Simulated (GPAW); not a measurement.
# Work function of 2H-MoSTe monolayer at several levels, part 2 of 3

Wanted: work functions and dipole of 2H-MoSTe monolayer, with the cost of each level. Where a layer proves gapped, the work function hangs on where the smearing puts the Fermi level, and the band edges take its place.

GPAW 26.7.0; GPAW, PAW setups; layer in a repeated cell with vacuum, relaxation of atoms and in-plane cell (the session's first sound run).

So far, upper work function (eV): step 3 (the slab's potential, PBE, GPAW) 5.37; step 4 (GPAW, PAW setups) 5.62; step 5 (RPBE) 5.28.

## Step 6: Self-consistent run: xc = "vdW-DF2"

Level of this step: GPAW, PAW setups; slab in vacuum (GPAW).

The same geometry under vdW-DF2, to see how far the functional moves the levels against the vacuum (the van der Waals functionals take revPBE setups).

run.py

```python
import json
import numpy as np
from ase import Atoms
from gpaw import GPAW, PW

slab = Atoms(
    ['Te', 'Mo', 'S'],
    positions=[
        [0.00000, 1.94141, 8.00000],
        [-0.00000, 0.00000, 9.89988],
        [0.00000, 1.94141, 11.37313]],
    cell=[[3.36262, -0.0, 0.0], [-1.68131, 2.91212, 0.0], [0.0, 0.0, 19.3731]],
    pbc=[True, True, False])

slab.calc = GPAW(mode=PW(400), xc='vdW-DF2', kpts={'size': (9, 9, 1), 'gamma': True},
                 occupations={'name': 'fermi-dirac', 'width': 0.05}, nbands='160%',
                 convergence={'density': 1e-05}, maxiter=200,
                 poissonsolver={'dipolelayer': 'xy'},
                 symmetry={'tolerance': 1e-3}, txt='slab.txt')
result = {}
energy = slab.get_potential_energy()
fermi = slab.calc.get_fermi_level()
v = slab.calc.get_electrostatic_potential().mean((0, 1)) - fermi
n = slab.calc.get_pseudo_density().mean((0, 1))
L = slab.cell[2, 2]
z = np.arange(len(v)) * L / len(v)
low, high = slab.positions[:, 2].min(), slab.positions[:, 2].max()
below, above = np.interp([low - 5.8, high + 5.8], z, v)
slopes = [np.interp(x, z, np.gradient(v, z)) for x in (low - 5.8, high + 5.8)]
eps = np.array([[slab.calc.get_eigenvalues(k, s) for k in range(len(slab.calc.get_ibz_k_points()))]
                for s in range(slab.calc.get_number_of_spins())]) - fermi
top, bottom = eps[eps < 0].max(), eps[eps > 0].min()
dipole = slab.get_dipole_moment()[2]
print(f'energy {energy:.4f} eV, Fermi level {fermi:.4f} eV, dipole {dipole:.5f} e A')
print(f'potential 5.8 A off the faces, from the Fermi level: lower {below:.4f} eV, upper {above:.4f} eV')
print(f'slope of the potential there: lower {slopes[0]:.5f}, upper {slopes[1]:.5f} eV/A')
print(f'nearest levels on the mesh: {top:.4f} and {bottom:.4f} eV')
print('magnetic moment', round(slab.get_magnetic_moment(), 3))
result.update(energy=energy, fermi=fermi, dipole=dipole, below=below, above=above, slopes=slopes, edges=[top, bottom],
              z=z.tolist(), v=v.tolist(), n=n.tolist(), positions=slab.positions.tolist(),
              forces=slab.get_forces(apply_constraint=False).tolist(), moments=slab.get_magnetic_moments().tolist())
json.dump(result, open('result.json', 'w'))
```

Launch:

```bash
OMP_NUM_THREADS=1 OPENBLAS_NUM_THREADS=1 python run.py
```

Output:

```text
energy -231.7404 eV, Fermi level -0.4057 eV, dipole -0.08369 e A
potential 5.8 A off the faces, from the Fermi level: lower 4.2268 eV, upper 5.7682 eV
slope of the potential there: lower -0.00008, upper 0.00001 eV/A
nearest levels on the mesh: -0.5174 and 0.5125 eV
magnetic moment 0.0
```

Run time: 24 s. Hardware: 1 thread of Arm Neoverse V1, shared host; peak memory 0.3 GiB.

Numbers from this step:

```yaml
dipole_along_the_normal: -0.08369 e·Å
levels_nearest_the_fermi_level_on_the_mesh: -0.5174, 0.5125 eV from the Fermi level
upper_work_function: 5.768 eV
lower_work_function: 4.227 eV
upper_ionisation_energy: 6.286 eV
```

Electrostatic potential energy of an electron (without an applied field's), less the Fermi level, planar mean against z:

```
z (Å)  electrostatic potential energy of an electron (without an applied field's), less the Fermi level, planar mean (eV)
    0                                                                                                                5.00
    1                                                                                                                4.23
    2                                                                                                                4.23
    3                                                                                                                4.23
    4                                                                                                                4.22
    5                                                                                                                4.20
    6                                                                                                                3.89
    7                                                                                                              -0.427
    8                                                                                                               -24.1
    9                                                                                                               -5.00
   10                                                                                                               -19.7
   11                                                                                                               -9.76
   12                                                                                                              -0.767
   13                                                                                                                5.44
   14                                                                                                                5.75
   15                                                                                                                5.77
   16                                                                                                                5.77
   17                                                                                                                5.77
   18                                                                                                                5.77
   19                                                                                                                5.70
```

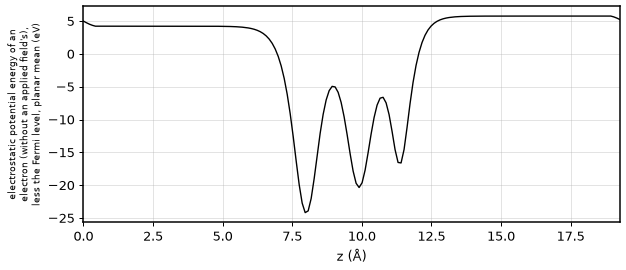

Electrostatic potential energy of an electron (without an applied field's), less the Fermi level, planar mean against z.

The highest filled level lies 0.517 eV under the Fermi level, so the ionisation energy from the upper face is 5.768 + 0.517 = 6.286 eV, against 5.871 eV in the base run.

## Step 7: Self-consistent run: xc = "revPBE"

The same geometry under revPBE, to see how far the functional moves the levels against the vacuum.

Edit run.py of step 6 so:

```diff
@@ -14,3 +14,3 @@
 
-slab.calc = GPAW(mode=PW(400), xc='vdW-DF2', kpts={'size': (9, 9, 1), 'gamma': True},
+slab.calc = GPAW(mode=PW(400), xc='revPBE', kpts={'size': (9, 9, 1), 'gamma': True},
                  occupations={'name': 'fermi-dirac', 'width': 0.05}, nbands='160%',
```

Output:

```text
energy -19.0542 eV, Fermi level -0.0949 eV, dipole -0.08009 e A
potential 5.8 A off the faces, from the Fermi level: lower 3.8014 eV, upper 5.2762 eV
slope of the potential there: lower 0.00001, upper -0.00003 eV/A
nearest levels on the mesh: -0.5019 and 0.5113 eV
magnetic moment 0.0
```

It took 15 s on 1 thread; peak memory 0.18 GiB.

Numbers from this step:

| Item | Value |
| --- | --- |
| dipole along the normal | -0.08009 e·Å |
| levels nearest the Fermi level on the mesh | -0.5019, 0.5113 eV from the Fermi level |
| upper work function | 5.276 eV |
| lower work function | 3.801 eV |
| upper ionisation energy | 5.778 eV |

Electrostatic potential energy of an electron (without an applied field's), less the Fermi level, planar mean against z:

```
z (Å)  electrostatic potential energy of an electron (without an applied field's), less the Fermi level, planar mean (eV)
    0                                                                                                                4.54
    1                                                                                                                3.80
    2                                                                                                                3.80
    3                                                                                                                3.80
    4                                                                                                                3.80
    5                                                                                                                3.79
    6                                                                                                                3.54
    7                                                                                                              -0.532
    8                                                                                                               -24.0
    9                                                                                                               -4.81
   10                                                                                                               -19.6
   11                                                                                                               -9.81
   12                                                                                                              -0.992
   13                                                                                                                5.00
   14                                                                                                                5.26
   15                                                                                                                5.28
   16                                                                                                                5.28
   17                                                                                                                5.28
   18                                                                                                                5.28
   19                                                                                                                5.21
```

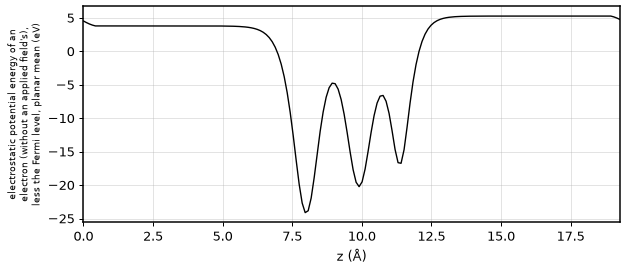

Electrostatic potential energy of an electron (without an applied field's), less the Fermi level, planar mean, plotted against z.

The highest filled level lies 0.502 eV under the Fermi level, so the ionisation energy from the upper face is 5.276 + 0.502 = 5.778 eV, against 5.871 eV in the base run.

## Step 8: Self-consistent run: xc = "LDA"

The same geometry under LDA, to see how far the functional moves the levels against the vacuum.

Edit run.py of step 7 so:

```diff
@@ -14,3 +14,3 @@
 
-slab.calc = GPAW(mode=PW(400), xc='revPBE', kpts={'size': (9, 9, 1), 'gamma': True},
+slab.calc = GPAW(mode=PW(400), xc='LDA', kpts={'size': (9, 9, 1), 'gamma': True},
                  occupations={'name': 'fermi-dirac', 'width': 0.05}, nbands='160%',
```

Output:

```text
energy -22.5992 eV, Fermi level -0.4386 eV, dipole -0.07676 e A
potential 5.8 A off the faces, from the Fermi level: lower 4.1811 eV, upper 5.5942 eV
slope of the potential there: lower 0.00002, upper -0.00003 eV/A
nearest levels on the mesh: -0.4962 and 0.5025 eV
magnetic moment 0.0
```

Run time: 15 s. Hardware: 1 thread; peak memory 0.18 GiB.

This step gave:

- dipole along the normal: -0.07676 e·Å
- levels nearest the Fermi level on the mesh: -0.4962, 0.5025 eV from the Fermi level
- upper work function: 5.594 eV
- lower work function: 4.181 eV
- upper ionisation energy: 6.090 eV

The highest filled level lies 0.496 eV under the Fermi level, so the ionisation energy from the upper face is 5.594 + 0.496 = 6.090 eV, against 5.871 eV in the base run.

## Step 9: Real-space grid: mode = "fd"

A real-space grid is a second complete basis, so it checks the plane-wave result.

Edit run.py of step 8 so:

```diff
@@ -3,3 +3,3 @@
 from ase import Atoms
-from gpaw import GPAW, PW
+from gpaw import GPAW
 
@@ -14,3 +14,3 @@
 
-slab.calc = GPAW(mode=PW(400), xc='LDA', kpts={'size': (9, 9, 1), 'gamma': True},
+slab.calc = GPAW(mode='fd', h=0.18, xc='PBE', kpts={'size': (9, 9, 1), 'gamma': True},
                  occupations={'name': 'fermi-dirac', 'width': 0.05}, nbands='160%',
```

Output:

```text
energy -20.0895 eV, Fermi level -4.6387 eV, dipole -0.07902 e A
potential 5.8 A off the faces, from the Fermi level: lower 3.9087 eV, upper 5.3687 eV
slope of the potential there: lower -0.00002, upper 0.00001 eV/A
nearest levels on the mesh: -0.5017 and 0.5096 eV
magnetic moment 0.0
```

The job ended after 56 s (1 thread; peak memory 0.36 GiB).

Numbers from this step:

* dipole along the normal: -0.07902 e·Å
* levels nearest the Fermi level on the mesh: -0.5017, 0.5096 eV from the Fermi level
* upper work function: 5.369 eV
* lower work function: 3.909 eV
* upper ionisation energy: 5.870 eV

Table of electrostatic potential energy of an electron (without an applied field's), less the Fermi level, planar mean by z:

```
z (Å)  electrostatic potential energy of an electron (without an applied field's), less the Fermi level, planar mean (eV)
    0                                                                                                                4.64
    1                                                                                                                3.91
    2                                                                                                                3.91
    3                                                                                                                3.91
    4                                                                                                                3.91
    5                                                                                                                3.89
    6                                                                                                                3.64
    7                                                                                                              -0.451
    8                                                                                                               -24.1
    9                                                                                                               -4.71
   10                                                                                                               -19.5
   11                                                                                                               -9.75
   12                                                                                                              -0.893
   13                                                                                                                5.09
   14                                                                                                                5.36
   15                                                                                                                5.37
   16                                                                                                                5.37
   17                                                                                                                5.37
   18                                                                                                                5.37
   19                                                                                                                5.37
```

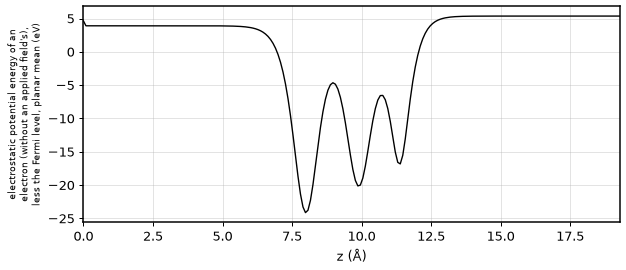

Electrostatic potential energy of an electron (without an applied field's), less the Fermi level, planar mean, plotted against z.

The highest filled level lies 0.502 eV under the Fermi level, so the ionisation energy from the upper face is 5.369 + 0.502 = 5.870 eV, against 5.871 eV in the base run.

## Step 10: Atomic orbitals: mode = "lcao"

Atom-centred orbitals end a few angstrom from the surface, which tests how much the density's tail matters.

Edit run.py of step 9 so:

```diff
@@ -14,4 +14,4 @@
 
-slab.calc = GPAW(mode='fd', h=0.18, xc='PBE', kpts={'size': (9, 9, 1), 'gamma': True},
-                 occupations={'name': 'fermi-dirac', 'width': 0.05}, nbands='160%',
+slab.calc = GPAW(mode='lcao', basis='dzp', h=0.18, xc='PBE', kpts={'size': (9, 9, 1), 'gamma': True},
+                 occupations={'name': 'fermi-dirac', 'width': 0.05}, nbands='120%',
                  convergence={'density': 1e-05}, maxiter=200,
```

Output:

```text
energy -18.8039 eV, Fermi level -4.6189 eV, dipole -0.08376 e A
potential 5.8 A off the faces, from the Fermi level: lower 3.8451 eV, upper 5.3927 eV
slope of the potential there: lower 0.00000, upper 0.00000 eV/A
nearest levels on the mesh: -0.4511 and 0.4695 eV
magnetic moment 0.0
```

Elapsed: 68 s, on 1 thread; peak memory 0.27 GiB.

Numbers from this step:

```
dipole along the normal                    : -0.08376 e·Å
levels nearest the Fermi level on the mesh : -0.4511, 0.4695 eV from the Fermi level
upper work function                        : 5.393 eV
lower work function                        : 3.845 eV
upper ionisation energy                    : 5.844 eV
```

The highest filled level lies 0.451 eV under the Fermi level, so the ionisation energy from the upper face is 5.393 + 0.451 = 5.844 eV, against 5.871 eV in the base run.

(Part 2 of 3 ends here.)

[Logs are printed without paths, hosts, clocks, repeated set-up lines and the standing remarks that a program may print on its own settings, such as how far it seeks lower states.]

[Hosts, paths, dates, database ids (printed as entryN), source tags and the programs' standing remarks are cut or masked in the printed files.]
